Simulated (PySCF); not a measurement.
# C$_{3}$H$_{6}$BFSi: NMR shielding calculation

System: C$_{3}$H$_{6}$BFSi, SMILES FB[SiH2]C1=CC1.
Method: GIAO BP86/def2-SVP NMR shielding, non-relativistic, gas phase (PySCF 2.14.0).

The geometry comes from this level: GFN1-xTB. Figures and captions count atoms from 1; the log counts them from 0 in places.

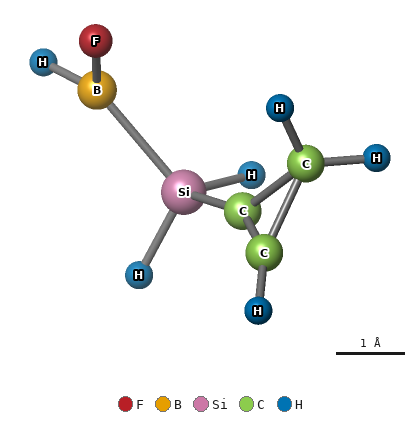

**Figure 1.** The structure as given in the input (ball-and-stick view, seen at a tilt). Bond lengths as drawn: B–F 1.35 Å, B–H 1.20 Å, B–Si 2.00 Å, C–C 1.32 to 1.54 Å, C–H 1.07 to 1.09 Å, C–Si 1.84 Å and H–Si 1.46 Å.

## Key numbers

| quantity | value |
| --- | --- |
| outcome | converged |
| total energy | −531.794668 hartree |
| HOMO | −6.04 eV |
| LUMO | −2.77 eV |
| dipole moment | 0.47 D |
| isotropic shielding, F | 78.1 ppm |
| isotropic shielding, B | 33.9 ppm |
| isotropic shielding, Si | 494.0 ppm |
| isotropic shielding, C | 63.0 to 183.1 ppm |
| isotropic shielding, H | 23.7 to 30.9 ppm |
| hardware | 1 CPU thread, shared host |
| wall time | 9.4 s |
| peak memory | 0.57 GiB |

## Input file
```
{"job": {"xc": "BP86", "basis": "def2-SVP", "kind": "nmr", "pop": false}, "charge": 0, "multiplicity": 1}
F      1.832607     1.717540     0.838908
B      2.304727     0.493026     0.529802
Si     0.977714    -0.917785     0.027307
C     -0.733771    -0.257311    -0.098810
C     -1.852353     0.117154    -0.690017
C     -1.821153     0.439495     0.746788
H      3.505873     0.453385     0.617323
H      1.328861    -1.552987    -1.237379
H      0.964031    -1.982540     1.023356
H     -2.439605     0.180482    -1.581137
H     -1.664715     1.466846     1.064865
H     -2.401017    -0.157989     1.445491
```

The first line tells a small driver script what to run in PySCF; the rest is the geometry in Å.

Launched with:
```bash
OMP_NUM_THREADS=1 python <driver script> task.json out
```

## Log
```
coarse grid: 10776 points
cycle   1  E = -531.6291279882  dE =  4.719e-01  |g| = 5.676e-01  |ddm| = 3.652e+00
cycle   2  E = -531.3861608633  dE =  2.430e-01  |g| = 1.266e+00  |ddm| = 1.898e+00
cycle   3  E = -531.6952199411  dE = -3.091e-01  |g| = 1.647e-01  |ddm| = 1.393e+00
cycle   4  E = -531.7011416158  dE = -5.922e-03  |g| = 5.633e-02  |ddm| = 2.263e-01
cycle   5  E = -531.7018542782  dE = -7.127e-04  |g| = 1.479e-02  |ddm| = 7.329e-02
cycle   6  E = -531.7018891624  dE = -3.488e-05  |g| = 1.082e-02  |ddm| = 2.260e-02
cycle   7  E = -531.7019197451  dE = -3.058e-05  |g| = 2.140e-03  |ddm| = 1.175e-02
cycle   8  E = -531.7019208814  dE = -1.136e-06  |g| = 7.104e-04  |ddm| = 2.821e-03
final grid: 100600 points
cycle   9  E = -531.7946596196  dE = -3.198e-05  |g| = 6.758e-03  |ddm| = 2.391e-02
cycle  10  E = -531.7946340028  dE =  2.562e-05  |g| = 1.359e-02  |ddm| = 2.073e-02
cycle  11  E = -531.7946681478  dE = -3.414e-05  |g| = 1.200e-03  |ddm| = 1.401e-02
cycle  12  E = -531.7946684784  dE = -3.307e-07  |g| = 2.555e-04  |ddm| = 1.457e-03
cycle  13  E = -531.7946684968  dE = -1.837e-08  |g| = 7.642e-05  |ddm| = 4.007e-04
cycle  14  E = -531.7946684979  dE = -1.080e-09  |g| = 5.450e-05  |ddm| = 1.294e-04
cycle  15  E = -531.7946684986  dE = -7.753e-10  |g| = 9.642e-06  |ddm| = 5.567e-05
```

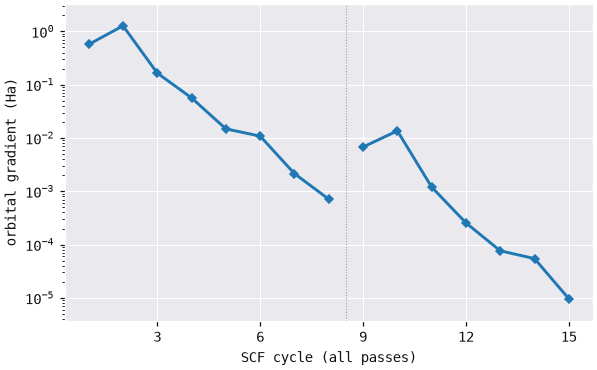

**Figure 2.** Convergence of the self-consistent field: orbital gradient against the SCF cycle. The dotted line marks the change from a coarse to the final integration grid. The first 8 cycles use a coarse grid, the final grid takes over at cycle 9, and the field converges after 15 cycles in all.

```
converged SCF energy = -531.7946684986

GIAO shielding tensors (ppm)
atom      isotropic    diamagn.    paramagn.     s11        s22        s33       span
  0 F       78.052     465.873    -387.820   -202.770   -104.327    541.253    744.022
  1 B       33.881     193.051    -159.169    -50.874     61.694     90.824    141.698
  2 Si     494.043     884.264    -390.221    457.895    486.098    538.137     80.241
  3 C       83.488     254.009    -170.521    -41.606     81.599    210.471    252.076
  4 C       62.972     255.177    -192.204    -80.312     88.062    181.167    261.478
  5 C      183.061     251.646     -68.585    140.221    162.389    246.573    106.352
  6 H       24.752      27.484      -2.732     22.789     24.587     26.880      4.091
  7 H       27.291      30.340      -3.049     23.652     26.458     31.761      8.109
  8 H       27.347      30.143      -2.796     24.299     25.984     31.759      7.460
  9 H       23.728      33.199      -9.470     18.609     25.597     26.978      8.368
 10 H       30.766      31.340      -0.574     25.612     27.922     38.764     13.152
 11 H       30.903      29.875       1.028     25.980     27.759     38.971     12.992
```

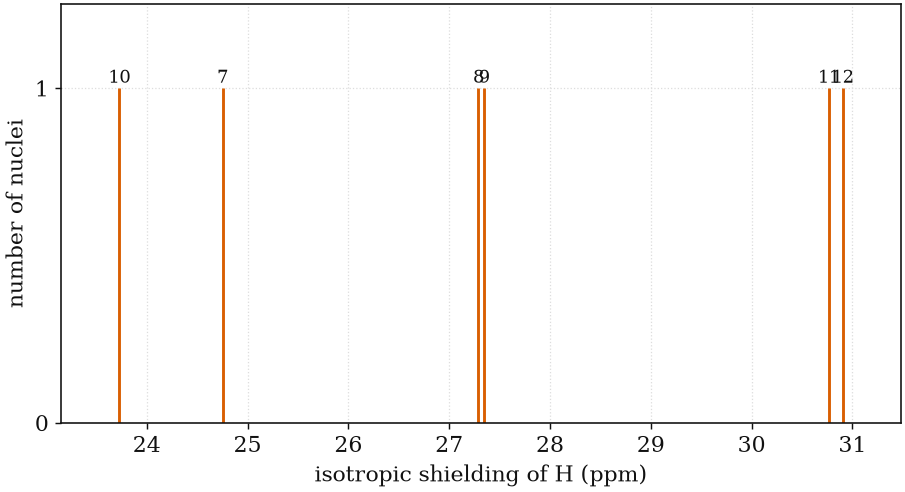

**Figure 3.** Isotropic shieldings of the hydrogen nuclei in this fixed geometry, labelled by atom number; shielding grows to the right, so chemical shift grows to the left. The least shielded is H10 (23.7 ppm), the most shielded H12 (30.9 ppm).

Hardware: one thread of AMD EPYC 9R14. The machine was shared with other jobs.
